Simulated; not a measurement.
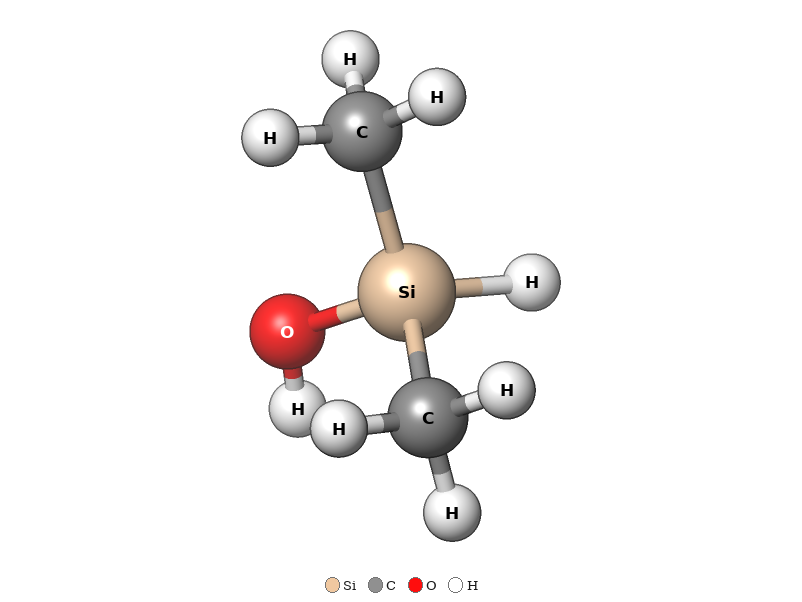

Figure made from data computed with an electronic-structure code.

What does the picture show?

The molecule is C2H8OSi. This geometry has C1 symmetry. Coordination: 1 Si tetrahedral; 2 C tetrahedral; 1 O bent.

Time and hardware: a run of the PBE0-D4/def2-TZVP calculation behind this (12 atoms in its input) needed 48 s of wall time on 4 threads of Arm Neoverse V1. The host was shared with other jobs. The program was a development build.
